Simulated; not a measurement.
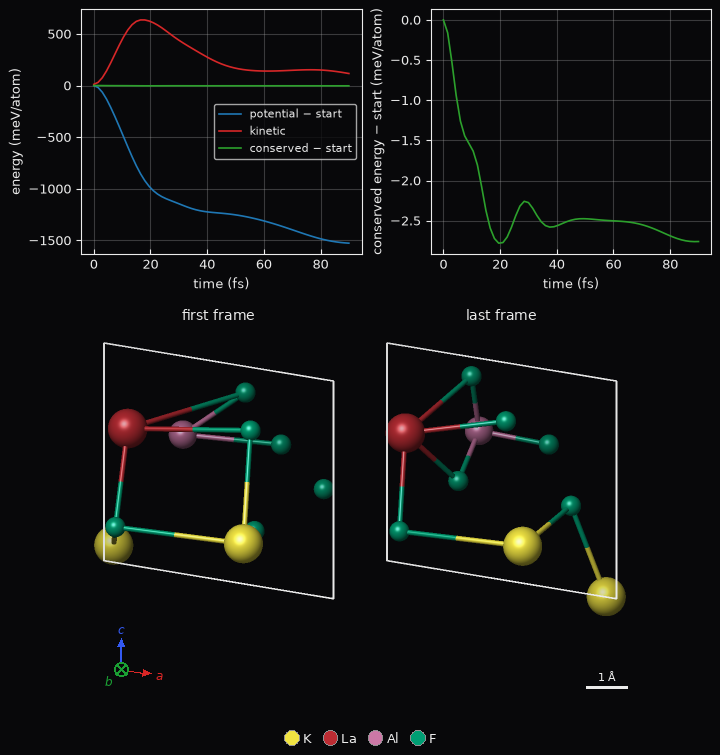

First-principles dynamics of an amorphous cell of composition K2LaAlF6 (10 atoms in the cell), 90 fs long. The picture is a ball-and-stick view of the simulation cell, seen along the b axis. Bonds to atoms that aren't drawn are left out.

All numbers below come from an electronic-structure code, DFT, PAW plane waves, PBE. Run with plane-wave cutoff 420 eV; k-point mesh 3 × 3 × 3; Fermi-Dirac smearing 0.05 eV; Nosé-Hoover thermostat (NVT); set temperature 100 K; time step 1.5 fs.

**How well is the energy conserved, and can the run be trusted?**

The conserved quantity stays between −2.8 and 0 meV per atom of its start. A straight-line fit has a slope that amounts to −1.3 meV per atom over 90 fs (0.5 % of the mean kinetic energy), and the ripple about it is 0.3 % of the kinetic energy's fluctuation. With a drift under 2 % and a ripple under 7 %, the integration is accurate. Over the second half the temperature averages 1290 K (spread ±157 K). That is above the set 100 K, because the structure releases potential energy faster than the thermostat removes it. The potential energy still changes at the end, so equilibrium isn't shown. The potential energy in the second half lies on average 1379 meV per atom below the first frame. The first frame is far from relaxed (forces up to 9.9 eV/Å), so much of the motion is the structure settling.

Limits of the set-up: the periodic images lie only 5.3 Å apart, so the values are limited by the cell's size.

Cost: the run behind this (10 atoms in its input) took 8.1 min (wall time) on 2 threads of Arm Neoverse N1, with a peak memory of 0.52 GiB. Command: `dft run input.yaml --threads 2 --pin off --max-ram 2560MiB --backend cpu --events-out ev --progress --plain --runs-dir out`. The host was shared, so the time is rough. The program was a development build.
